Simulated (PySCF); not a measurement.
# CH7B2PS (SMILES BSB(C)P): levels of theory compared

Aim: a comparison of 4 runs (HF/STO-3G, HF/3-21G, B3LYP/6-31G*, TPSS/def2-SVP) of CH7B2PS. Input form: a Python script.

The results are computed with PySCF 2.14.0.

### Step 1. The molecule

CH7B2PS: 12 atoms, total charge 0, spin state singlet. SMILES: `BSB(C)P`. Geometry: relaxed at GFN2-xTB. This is one conformer, not always the lowest.

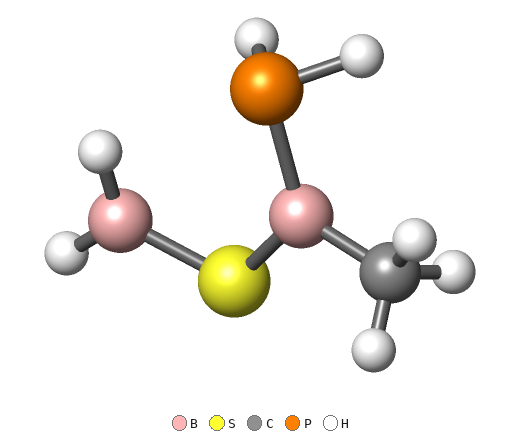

The structure, seen from a chosen angle (boron pink, sulfur yellow, carbon grey, phosphorus orange, hydrogen white).

### Step 2. Energy and gradient at HF/STO-3G (run 1)

The input, calc.py:

```python
from pyscf import gto, scf

system = gto.M(
    atom='''
B     -0.372910     2.107730    -1.382050
S     -0.079370     1.636300     0.290800
B      0.154060    -0.169250     0.317160
C      0.831340    -0.774780     1.605430
P     -0.298280    -1.320150    -1.122960
H     -0.529780     3.244070    -1.592380
H     -0.379670     1.304420    -2.232350
H      0.106780    -0.803090     2.421460
H      1.657500    -0.164150     1.966800
H      1.194270    -1.792690     1.466320
H     -1.580030    -0.874450    -1.384350
H     -0.703910    -2.393960    -0.353880
''',
    max_memory=1860,
    verbose=4,
    basis='sto-3g',
)

mf = scf.RHF(system)
mf.conv_tol = 1e-10
mf.kernel()
if not mf.converged:
    mf = mf.newton().run(mf.mo_coeff, mf.mo_occ)

e_tot = mf.e_tot
print('Final energy', e_tot)
grad = mf.nuc_grad_method().kernel()
dip = mf.dip_moment()
pop, q = mf.mulliken_pop()
```

On the command line:

```sh
$ OMP_NUM_THREADS=1 python calc.py
```

The program printed:

```text
PySCF version 2.14.0

[... 66 lines left out ...]
converged SCF energy = -820.380667544235
Final energy -820.3806675442354
[... 11 lines left out ...]
Dipole moment(X, Y, Z, Debye): -0.36717, -0.70503,  0.50415
[... 53 lines left out ...]
charge of   11H =     -0.11065
```

Wall time 3.3 s (1 thread of Intel Xeon at 2.70GHz, shared host); peak memory 0.12 GiB.

### Step 3. Energy and gradient at HF/3-21G (run 2)

The input, job.py:

```python
# BSB(C)P
from pyscf import gto, scf

mol = gto.M(
    atom='''
B   -0.372910   2.107730  -1.382050
S   -0.079370   1.636300   0.290800
B    0.154060  -0.169250   0.317160
C    0.831340  -0.774780   1.605430
P   -0.298280  -1.320150  -1.122960
H   -0.529780   3.244070  -1.592380
H   -0.379670   1.304420  -2.232350
H    0.106780  -0.803090   2.421460
H    1.657500  -0.164150   1.966800
H    1.194270  -1.792690   1.466320
H   -1.580030  -0.874450  -1.384350
H   -0.703910  -2.393960  -0.353880
''',
    max_memory=1860,
    verbose=3,
    basis='3-21g',
)

mf = scf.RHF(mol)
mf.conv_tol = 1e-10
mf.kernel()
if not mf.converged:
    mf = mf.newton().run(mf.mo_coeff, mf.mo_occ)

energy = mf.e_tot
print(f'total energy: {energy:.8f} hartree')
grad = mf.nuc_grad_method().kernel()
mf.analyze()
```

On the command line:

```sh
$ OMP_NUM_THREADS=1 python job.py
```

The program printed:

```text
converged SCF energy = -825.384475926152
[... 16 lines left out ...]
MO #7   energy= -7.45009419887588  occ= 2
[... 11 lines left out ...]
MO #19  energy= -0.590029699229733 occ= 2
[... 11 lines left out ...]
MO #31  energy= 0.206229749218245  occ= 0
[... 11 lines left out ...]
MO #43  energy= 0.625060605117957  occ= 0
[... 11 lines left out ...]
MO #55  energy= 0.994809218122563  occ= 0
[... 11 lines left out ...]
MO #67  energy= 2.14996440665919   occ= 0
[... 13 lines left out ...]
Dipole moment(X, Y, Z, Debye): -0.60594, -1.00608,  0.39496
```

Wall time 4.2 s (1 thread of Intel Xeon at 2.70GHz, shared host); peak memory 0.14 GiB.

Run 3 isn't shown in full; the table further down has it.

### Step 4. Energy and gradient at TPSS/def2-SVP (run 4)

The input, input.xyz:

```xyz
12

B     -0.372910     2.107730    -1.382050
S     -0.079370     1.636300     0.290800
B      0.154060    -0.169250     0.317160
C      0.831340    -0.774780     1.605430
P     -0.298280    -1.320150    -1.122960
H     -0.529780     3.244070    -1.592380
H     -0.379670     1.304420    -2.232350
H      0.106780    -0.803090     2.421460
H      1.657500    -0.164150     1.966800
H      1.194270    -1.792690     1.466320
H     -1.580030    -0.874450    -1.384350
H     -0.703910    -2.393960    -0.353880
```

The input, input.py:

```python
# BSB(C)P
from pyscf import gto, dft

system = gto.M(
    atom='input.xyz',
    verbose=3,
    basis='def2-svp',
    max_memory=1860,
    spin=0,
)

mf = dft.RKS(system)
mf.xc = 'tpss'
mf.conv_tol = 1e-10
mf.grids.level = 5
mf.kernel()
if not mf.converged:
    mf = mf.newton().run(mf.mo_coeff, mf.mo_occ)

energy = mf.e_tot
print(f'total energy: {energy:.8f} hartree')
grad = mf.nuc_grad_method().kernel()
dip = mf.dip_moment()
pop, q = mf.mulliken_pop()
```

On the command line:

```sh
$ OMP_NUM_THREADS=1 python input.py
```

The program printed:

```text
converged SCF energy = -831.374404095038
total energy: -831.37440410 hartree
[... 8 lines left out ...]
Dipole moment(X, Y, Z, Debye): -0.33444, -0.92902,  0.91733
[... 126 lines left out ...]
charge of   11H =     -0.00254
```

It took 1.8 min on 1 thread of Intel Xeon at 2.70GHz, shared host; peak memory 1.2 GiB.

### Step 5. Overview of the runs

| run | level | Cartesian functions | integration grid | energy (Eh) | dipole moment (D) | HOMO energy (eV) | LUMO energy (eV) | wall time |
| --- | --- | --- | --- | --- | --- | --- | --- | --- |
| 1 | HF/STO-3G | no | – | -820.380668 | 0.94 | -7.18 | 6.04 | 3.3 s |
| 2 | HF/3-21G | no | – | -825.384476 | 1.24 | -9.86 | 1.64 | 4.2 s |
| 3 | B3LYP/6-31G* (Cartesian functions) | yes | 5 | -831.601208 | 1.30 | -6.96 | -1.92 | 62 s |
| 4 | TPSS/def2-SVP | no | 5 | -831.374404 | 1.35 | -6.27 | -2.72 | 1.8 min |

### Step 6. Summary of results

| quantity | value |
| --- | --- |
| run 4: total energy | -831.37440 Eh |
| run 4: dipole moment | 1.35 D |
| run 4: HOMO energy | -6.27 eV |
| run 4: LUMO energy | -2.72 eV |
| run 4: HOMO–LUMO gap | 3.55 eV |
| run 4: largest force on an atom | 1.037 eV/Å |

What this shows: The dipole moment (its size) runs from 0.94 D (HF/STO-3G) to 1.35 D (TPSS/def2-SVP). The two ends differ in method and basis. The HOMO–LUMO gap runs from 3.55 eV (TPSS/def2-SVP) to 13.22 eV (HF/STO-3G). Totals of different functionals can't be ranked against each other. In run 1 the basis is minimal, so the values are rough. All runs together took 2.9 min, the longest 1.8 min.
